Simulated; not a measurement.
# Simulated STM of Cr monolayer on Mo(100), started antiferromagnetic, part 3 of 3

Wanted: filled- and empty-state images of Cr monolayer on Mo(100), started antiferromagnetic.

Plane-wave DFT, PBE, built-in PAW (the session's first sound run).

So far, work function, upper face (eV): step 2 (relaxing the slab) 4.00.

In doubt: warnings of the run leave room for a lower electronic state (steps 3, 4), so energies may not be the lowest and differences between runs may mislead.

### Step 3. Images and spectra (continued)

Level of this step: plane-wave DFT, PBE, built-in PAW; Tersoff-Hamann images.

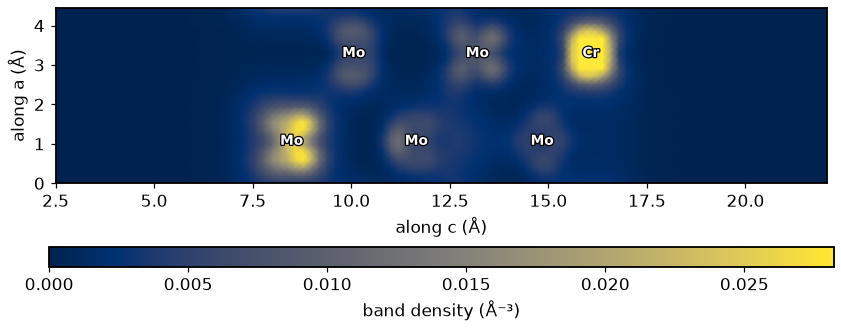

Band density in the ca plane at fractional y = 0.000, with atoms of Mo and Cr within 0.2 Å of it. The map starts off the cell's origin, so that atoms lie inside it. The far vacuum is left out of the map.

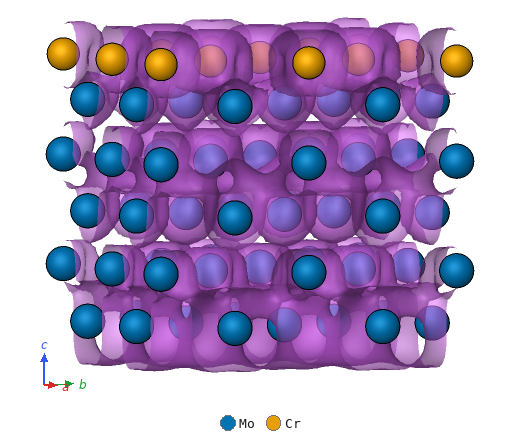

Surface of band density = 0.0026 Å⁻³, which holds about 70 % of the integral of its size. 2×2×1 cells are drawn.

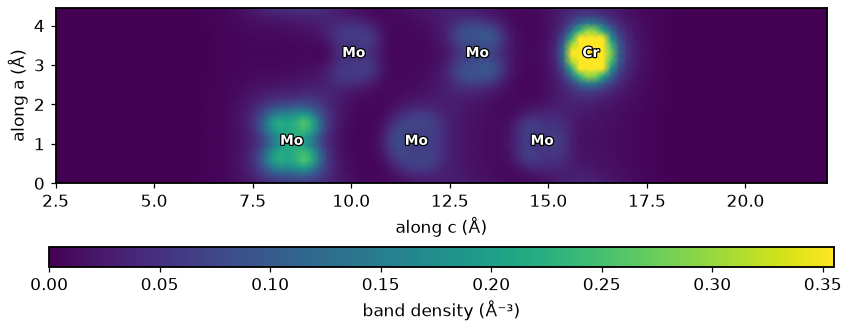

Band density in the ca plane at fractional y = 0.000, with atoms of Mo and Cr within 0.2 Å of it. The map starts off the cell's origin, so that atoms lie inside it. The far vacuum is left out of the map.

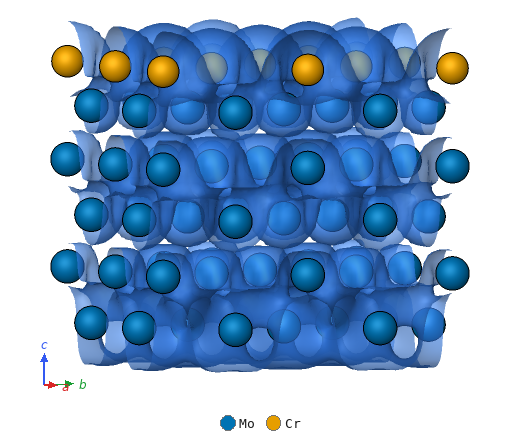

Surface of band density = 0.025 Å⁻³, which holds about 70 % of the integral of its size. 2×2×1 cells are drawn.

By hand: a state at energy E under a flat barrier decays with κ = 0.512 √(barrier in eV) Å⁻¹. For the window at +0.05 V the mean barrier is 3.97 − (+0.03) = 3.94 eV, so κ = 1.02 Å⁻¹ for states at the zone centre; the fit gives 1.07 Å⁻¹. It is larger, as for states with momentum along the surface, which decay faster.

Over the biases and setpoints the corrugation runs from 0.0035 to 0.35 Å.

### Step 4. Varying the input

A run with a changed input: it repeats the earlier run that gave the images with kpoints.mp_grid.grid from [14, 14, 1] to [4, 4, 1]; its output block differs too.

The input, input.yaml:

```yaml
crystal:
  lattice:
    - [4.4547727215, 0.0, 0.0]
    - [0.0, 4.4547727215, 0.0]
    - [0.0, 0.0, 24.7829545455]
  atoms:
    - { symbol: Mo, position: [0.0, 0.5, 0.3429776698] }
    - { symbol: Mo, position: [0.5, 0.0, 0.3429776698] }
    - { symbol: Mo, position: [0.0, 0.0, 0.4065294145] }
    - { symbol: Mo, position: [0.5, 0.5, 0.4065294145] }
    - { symbol: Mo, position: [0.0, 0.5, 0.4705996609] }
    - { symbol: Mo, position: [0.5, 0.0, 0.4705996609] }
    - { symbol: Mo, position: [0.0, 0.0, 0.5330680161] }
    - { symbol: Mo, position: [0.5, 0.5, 0.5330679226] }
    - { symbol: Mo, position: [0.0, 0.5, 0.5993778402] }
    - { symbol: Mo, position: [0.5, 0.0, 0.5993778402] }
    - { symbol: Cr, position: [0.0, 0.0, 0.6487643602], spin: 3.0 }
    - { symbol: Cr, position: [0.5, 0.5, 0.6487659678], spin: -3.0 }
magnetization:
  spin_polarized: true
kpoints:
  mp_grid: { grid: [4, 4, 1] }
hamiltonian:
  xc: pbe
scf:
  occupations: { method: fermi_dirac, width: 0.05 }
  convergence: { dr2_threshold: 1.0e-09 }
  n_extra_bands: 25
efield:
  axis: 3
  dipole_correction: true
  ramp_position: 0.97
  ramp_width: 0.06
output:
  band_densities: [{ e_range: [-0.4, 0] }, { e_range: [0, 0.4] }]
  write_potential: true
  write_density: true
  volumetric_format: npy
```

Launch:

```
$ dft run input.yaml --threads 4 --pin off --max-ram 6144MiB --backend cpu --events-out ev --progress --plain --runs-dir out
```

Numbers of over 12 decimals in the logs are rounded to 6 here.

Output:

```text
[...]
Crystal: 12 atoms, lattice volume = 491.818 Å³
Basis set: ecut = 420 eV, 9675 PW (Γ)
Bands: 109, of which v1, the nominal top of the filled ones, is band 84 counted from 1 (83 counted from 0)
Symmetry: 8 space group operations
k-points: 6 of 16
[...]
Starting moments: Σ|m| = 6 μB on 2 of 12 sites
[...]
SCF iter   1: F=—  HF=-56318.938890 eV  |F-HF|=—  |Δ(HF+E_count)|=         —  Δρ=4.63e-2 (↑4.63e-2 ↓4.63e-2)  dr2=1.34e2  dr2_m=2.33e0  M=0.000 μB ∫|m|=3.626 μB  β_m=0.30  ethr=3.10e-3  p=0.000 e·Å  D=5.38e-7 V/Å  ΔV_dip=-0.00 eV  dr2_dipole=1.78e1  V_vac-E_F(+/−)=6.22/6.22 eV  ⟨swp⟩=9.1  Hψ=6404  notcnv=0  defer=10
[...]
SCF iter  22: F=-56307.130844 eV  HF=-56307.130844 eV  |F-HF|=7.64e-10  |Δ(HF+E_count)|=   1.22e-9  Δρ=1.79e-7 (↑1.79e-7 ↓1.51e-7)  dr2=7.14e-10  dr2_m=5.17e-11  M=-0.000 μB ∫|m|=4.054 μB  ethr=1.00e-12  p=-0.014 e·Å  D=-5.12e-3 V/Å  ΔV_dip=0.13 eV  dr2_dipole=5.87e-11  V_vac-E_F(+/−)=4.03/3.90 eV  ⟨swp⟩=10.3  Hψ=5473  notcnv=0
SCF 1 converged in 22 iterations: F = -56307.130844 eV  dr2 = 7.14e-10
[...]
SCF iter   4: F=—  HF=-56307.507183 eV  |F-HF|=—  |Δ(HF+E_count)|=   5.17e-2  Δρ=1.57e-3 (↑6.69e-4 ↓1.57e-3)  dr2=2.63e-1  dr2_m=1.08e-3  M=-3.153 μB ∫|m|=7.759 μB  ethr=5.95e-7  p=-0.008 e·Å  D=-2.95e-3 V/Å  ΔV_dip=0.07 eV  dr2_dipole=1.21e-1  V_vac-E_F(+/−)=4.00/3.93 eV  ⟨swp⟩=1.0  Hψ=4487  notcnv=0
this SCF's setup event announced max_iter 4: a cap that the engine derives, which gives way to 178 iterations because this look along open shells stands lower than the state that it set out from. From here on the SCF can send more iterations than it announced.
SCF iter   5: F=—  HF=-56307.504247 eV  |F-HF|=—  |Δ(HF+E_count)|=   2.94e-3  Δρ=5.67e-5 (↑3.12e-5 ↓5.67e-5)  dr2=3.27e-4  dr2_m=1.71e-6  M=-3.160 μB ∫|m|=7.757 μB  ethr=5.95e-7  p=-0.007 e·Å  D=-2.50e-3 V/Å  ΔV_dip=0.06 eV  dr2_dipole=1.61e-4  V_vac-E_F(+/−)=4.01/3.94 eV  ⟨swp⟩=1.0  Hψ=3025  notcnv=0
[...]
SCF iter  21: F=-56307.504244 eV  HF=-56307.504244 eV  |F-HF|=4.37e-11  |Δ(HF+E_count)|=  6.55e-11  Δρ=5.54e-10 (↑2.71e-10 ↓5.54e-10)  dr2=4.62e-14  dr2_m=1.11e-16  M=-3.159 μB ∫|m|=7.760 μB  ethr=1.00e-12  p=-0.007 e·Å  D=-2.58e-3 V/Å  ΔV_dip=0.06 eV  dr2_dipole=2.32e-14  V_vac-E_F(+/−)=4.01/3.94 eV  ⟨swp⟩=1.0  Hψ=2665  notcnv=0
SCF 2 converged in 21 iterations: F = -56307.504244 eV  dr2 = 4.62e-14
[...]
SCF converged after 22 iterations
Magnetization: -0.0003 μB (83.9999 up, 84.0001 down)
Absolute magnetization: 4.0727 μB (∫|ρ↑−ρ↓|, with the PAW one-centre terms)
[...]
Per-site moments (μB) at R_I (Å): [(7.701797618598702e-5, 1.125292), (7.701797618591557e-5, 1.125292), (0.012624, 1.125292), (-0.012653, 1.125292), (9.202146872948156e-6, 1.118933), (9.202146873026663e-6, 1.118933), (0.021332, 1.118934), (-0.021389, 1.118933), (5.084849973412614e-5, 1.048374), (5.084849973423548e-5, 1.048374), (1.601104, 1.048374), (-1.601624, 1.048382)]
Free energy (F): -56307.130844 eV
[...]
Internal energy: -56307.020353 eV  (E = F + TS)
E sigma→0 (E₀):  -56307.075598 eV
Entropy (-TS):   -0.110491 eV (-9.208 meV/atom)
Fermi energy:    5.120993 eV
Dipole field:    D = -0.005127 V/Å  (p = -0.013934 e·Å, saw-weighted, corrected)
Work function:   Φ+ = 4.0283 eV   Φ− = 3.9012 eV
[...]
--- Band table (eV; the first three rows and the last of 12) ---
  k-point 0 ↑: bands = [... 80 lower, 4.7800, 5.0811, 5.0811, 5.1597, 5.5364, 5.5926, 5.5926, 5.6620, ... 21 higher]
  k-point 1 ↑: bands = [... 80 lower, 4.8037, 4.8256, 4.8524, 5.2578, 5.3331, 5.3950, 5.5991, 5.8741, ... 21 higher]
  k-point 2 ↑: bands = [... 80 lower, 4.4906, 4.7939, 4.9128, 4.9939, 5.0070, 5.2230, 5.3048, 5.4505, ... 21 higher]
  k-point 5 ↓: bands = [... 80 lower, 4.7594, 4.7909, 5.1445, 5.1445, 5.5827, 5.5827, 5.7070, 5.7994, ... 21 higher]
--- Band densities, each state counted as filled ---
  window                                       electrons  max residual (eV)  cut levels
  e_range: [-0.4, 0]                 3.562500 + 3.562500             2.3e-6           0
  e_range: [0, 0.4]                  2.562500 + 2.562500             6.4e-6           0
```

Elapsed: 9.7 min, on 4 threads of Arm Neoverse N1, shared host; peak memory 2.1 GiB; 38 min of CPU time.

```tsv
quantity	this run	earlier run	difference
work function, upper face (eV)	4.028	3.969	0.059
work function, lower face (eV)	3.901	3.902	-9.2e-4
dipole along the normal (e·Å)	-0.01393	-0.007309	-0.0066
total moment (μB)	-2.91e-4	-0.007290	0.0070
decay constant at -0.4 V (Å⁻¹)	1.034	1.032	0.0014
corrugation at -0.4 V, setpoint from 3.5 Å (Å)	0.05138	0.003477	0.048
corrugation at -0.4 V, setpoint from 3.5 Å, polarised tip (Å)	0.1365	0.1202	0.016
decay constant at +0.4 V (Å⁻¹)	1.050	1.031	0.019
corrugation at +0.4 V, setpoint from 3.5 Å (Å)	0.07722	0.1309	-0.054
```

What moves beyond 0.01 in its unit (for the dipole 0.5 % and 5e-5 e·Å, for corrugations under 0.1 Å a tenth of their size): dipole along the normal (-0.00663 e·Å), corrugation at -0.4 V, setpoint from 3.5 Å (+0.0479 Å), work function, upper face (+0.0595 eV), corrugation at +0.4 V, setpoint from 3.5 Å (-0.0537 Å) and decay constant at +0.4 V (+0.0189 Å⁻¹), among others.

The change shows in the results, which are not taken further.

### Step 5. The same run with other settings

An input spoilt on purpose, to show how the run answers: it repeats the earlier run that gave the images with kpoints.mp_grid.grid from [14, 14, 1] to [1, 1, 1], and scf.max_iter set to 100; its output block differs too.

input.yaml: that of step 4 with these lines changed.

```diff
@@ -21,3 +21,3 @@
 kpoints:
-  mp_grid: { grid: [4, 4, 1] }
+  mp_grid: { grid: [1, 1, 1] }
 hamiltonian:
@@ -28,2 +28,3 @@
   n_extra_bands: 25
+  max_iter: 100
 efield:
```

Output:

```text
[...]
Crystal: 12 atoms, lattice volume = 491.818 Å³
Basis set: ecut = 420 eV, 9675 PW (Γ)
Bands: 109, of which v1, the nominal top of the filled ones, is band 84 counted from 1 (83 counted from 0)
Symmetry: 8 space group operations
k-points: 1
[...]
Starting moments: Σ|m| = 6 μB on 2 of 12 sites
[...]
SCF iter   1: F=—  HF=-56317.252249 eV  |F-HF|=—  |Δ(HF+E_count)|=         —  Δρ=3.92e-2 (↑3.92e-2 ↓3.92e-2)  dr2=1.28e2  dr2_m=3.24e-1  M=0.000 μB ∫|m|=5.589 μB  β_m=0.30  ethr=3.10e-3  p=0.000 e·Å  D=5.38e-7 V/Å  ΔV_dip=-0.00 eV  dr2_dipole=2.13e1  V_vac-E_F(+/−)=5.94/5.94 eV  ⟨swp⟩=8.0  Hψ=944  notcnv=0
[...]
spin=Collinear: Resta preconditioning applied to the charge; magnetization (m = ρ↑ − ρ↓) channel mixes plain (no charge-response kernel on spin).
SCF iter   2: F=—  HF=-56317.320994 eV  |F-HF|=—  |Δ(HF+E_count)|=   6.87e-2  Δρ=4.14e-2 (↑4.14e-2 ↓4.13e-2)  dr2=6.12e2  dr2_m=2.87e-1  M=-0.007 μB ∫|m|=6.398 μB  β_m=0.30  ethr=3.10e-3  p=-0.368 e·Å  D=-1.36e-1 V/Å  ΔV_dip=3.36 eV  dr2_dipole=3.01e2  V_vac-E_F(+/−)=7.14/3.78 eV  ⟨swp⟩=4.0  Hψ=493  notcnv=0  defer=20  κ⁻¹=1.0e0(r=1)
density mixer auto → broyden: gapped, with many states about μ (density of states about μ 2.42 of a free-electron gas's, 112 screened modes)
SCF iter   3: F=—  HF=-56310.050753 eV  |F-HF|=—  |Δ(HF+E_count)|=    7.27e0  Δρ=2.52e-2 (↑2.52e-2 ↓2.52e-2)  dr2=2.67e1  dr2_m=9.49e-1  M=-0.000 μB ∫|m|=7.481 μB  β_m=0.30  ethr=3.10e-3  p=0.003 e·Å  D=1.02e-3 V/Å  ΔV_dip=-0.03 eV  dr2_dipole=1.04e1  V_vac-E_F(+/−)=5.25/5.28 eV  ⟨swp⟩=3.5  Hψ=365  notcnv=0  defer=18  κ⁻¹=9.6e-3(r=2)
[...]
SCF iter  26: F=—  HF=-56308.191290 eV  |F-HF|=—  |Δ(HF+E_count)|=   5.04e-4  Δρ=6.60e-5 (↑6.60e-5 ↓6.20e-5)  dr2=1.32e-4  dr2_m=4.14e-6  M=-1.167 μB ∫|m|=8.835 μB  ethr=9.16e-8  p=-0.006 e·Å  D=-2.09e-3 V/Å  ΔV_dip=0.05 eV  dr2_dipole=2.43e-5  V_vac-E_F(+/−)=5.12/5.07 eV  ⟨swp⟩=9.0  Hψ=1163  notcnv=0
[...]
iteration 26: the SCF's residuals had fallen too slowly under its mixing. It goes on by minimising its free energy, and can end on another state than longer mixing would; under `scf.algorithm: density_mixing` no SCF does so, but by `scf.convergence.dm_fallback`
SCF iter  27: F=—  HF=-56308.191637 eV  |F-HF|=—  |Δ(HF+E_count)|=   3.47e-4  Δρ=4.91e-5 (↑4.91e-5 ↓3.44e-5)  dr2=5.94e-5  dr2_m=3.17e-6  M=-1.168 μB ∫|m|=8.851 μB  ethr=7.88e-8  p=-0.011 e·Å  D=-4.05e-3 V/Å  ΔV_dip=0.10 eV  dr2_dipole=1.73e-5  V_vac-E_F(+/−)=5.11/5.01 eV  ⟨swp⟩=6.0  Hψ=1386  notcnv=0
[...]
SCF iter  35: F=-56308.191630 eV  HF=-56308.191630 eV  |F-HF|=1.46e-11  |Δ(HF+E_count)|=  7.28e-12  Δρ=5.02e-8 (↑5.02e-8 ↓3.95e-8)  dr2=9.87e-11  dr2_m=2.19e-12  M=-1.163 μB ∫|m|=8.857 μB  ethr=1.00e-12  p=-0.010 e·Å  D=-3.63e-3 V/Å  ΔV_dip=0.09 eV  dr2_dipole=1.26e-12  V_vac-E_F(+/−)=5.12/5.03 eV  ⟨swp⟩=1.0  Hψ=468  notcnv=0
SCF 1 converged in 35 iterations: F = -56308.191630 eV  dr2 = 9.87e-11
[...]
at 8 of the mixer's solves, the last at iteration 20, it left a direction of its history that read negative out of its fit and stepped the other way along it
[...]
SCF converged after 35 iterations
Magnetization: -1.1626 μB (83.4187 up, 84.5813 down)
Absolute magnetization: 8.9011 μB (∫|ρ↑−ρ↓|, with the PAW one-centre terms)
[...]
Per-site moments (μB) at R_I (Å): [(-0.314181, 1.125292), (-0.314181, 1.125292), (0.030193, 1.125292), (0.037550, 1.125292), (-0.0025274, 1.118933), (-0.0025274, 1.118933), (0.051702, 1.118934), (-0.042561, 1.118933), (0.019150, 1.048374), (0.019150, 1.048374), (2.902166, 1.048374), (-2.882284, 1.048382)]
Free energy (F): -56308.191630 eV
[...]
Internal energy: -56308.092067 eV  (E = F + TS)
E sigma→0 (E₀):  -56308.141849 eV
Entropy (-TS):   -0.099564 eV (-8.297 meV/atom)
Fermi energy:    4.681123 eV
Dipole field:    D = -0.003631 V/Å  (p = -0.009869 e·Å, saw-weighted, corrected)
Work function:   Φ+ = 5.1158 eV   Φ− = 5.0258 eV
[...]
--- Band table (eV) ---
  k-point 0 ↑: bands = [... 80 lower, 4.2235, 4.5331, 4.5331, 4.6788, 4.9395, 5.1278, 5.3440, 5.3440, ... 21 higher]
  k-point 0 ↓: bands = [... 80 lower, 4.2128, 4.2467, 4.4542, 4.4542, 4.6631, 4.8959, 5.2881, 5.2881, ... 21 higher]
--- Band densities, each state counted as filled ---
  window                                       electrons  max residual (eV)  cut levels
  e_range: [-0.4, 0]                 3.000000 + 3.000000             1.8e-6           0
  e_range: [0, 0.4]                  1.000000 + 1.000000             5.6e-6           0
```

Run time: 35 s. Hardware: 4 threads; peak memory 0.73 GiB.

```tsv
quantity	this run	earlier run	difference
work function, upper face (eV)	5.116	3.969	1.1
work function, lower face (eV)	5.026	3.902	1.1
dipole along the normal (e·Å)	-0.009869	-0.007309	-0.0026
total moment (μB)	-1.163	-0.007290	-1.2
decay constant at -0.4 V (Å⁻¹)	1.792	1.032	0.76
decay constant at +0.4 V (Å⁻¹)	1.732	1.031	0.70
```

What moves beyond 0.01 in its unit (for the dipole 0.5 % and 5e-5 e·Å): work function, upper face (+1.15 eV), work function, lower face (+1.12 eV), decay constant at -0.4 V (+0.76 Å⁻¹), decay constant at +0.4 V (+0.701 Å⁻¹) and total moment (-1.16 μB), among others.

The fault (one k-point for a small cell) shows in the results, which are not taken further.

### Step 6. Outcome

| Property | Result |
| --- | --- |
| work function | 3.97 eV |
| filled states, sample bias -0.05 V, setpoint the mean density at 3.5 Å | corrugation 0.35 Å, highest over Mo |
| filled states, sample bias -0.4 V, setpoint the mean density at 3.5 Å | corrugation 0.0035 Å, too flat to name a site |
| filled states, sample bias -1.2 V, setpoint the mean density at 3.5 Å | corrugation 0.040 Å, highest over Mo |
| empty states, sample bias +0.05 V, setpoint the mean density at 3.5 Å | corrugation 0.021 Å, highest 1.5 Å off the nearest upper atom (Cr) |
| empty states, sample bias +0.4 V, setpoint the mean density at 3.5 Å | corrugation 0.13 Å, highest over Cr |
| empty states, sample bias +1.2 V, setpoint the mean density at 3.5 Å | corrugation 0.17 Å, highest over Cr |

What this shows: The bright spots lie over Mo in the filled states and over a site between the upper atoms or, by bias and height, over Cr in the empty states, with corrugations from 0.0035 to 0.35 Å. Between 3 and 5 Å the density falls as exp(−2κz) with κ from 0.97 to 1.14 Å⁻¹, so the current drops by a factor of 7.0 to 9.8 per ångström. A spin-polarised tip changes the corrugation; over all biases run the largest change is from 0.0035 to 0.12 Å. Atoms of opposite moment, alike to a plain tip, then look different. Windows of 0.1 eV or less hold few states of the mesh, so their images are sensitive to sampling. The Tersoff-Hamann model takes an s-wave tip and leaves out forces between tip and sample. The in-plane cell was held at the value typed in, not relaxed. The program found another magnetic order that lies lower in at least one run, so the order shown is not the ground state. Spin-orbit coupling is left out, which matters for the bands of elements this heavy. The program flags that a lower electronic or magnetic state may exist in some of these runs, so differences between them are in doubt.

[Logs are printed without paths, hosts, clocks, repeated set-up lines and the standing remarks that a program may print on its own settings, such as how far it seeks lower states.]

[Hosts, paths, dates, database ids (printed as entryN), source tags and the programs' standing remarks are cut or masked in the printed files.]
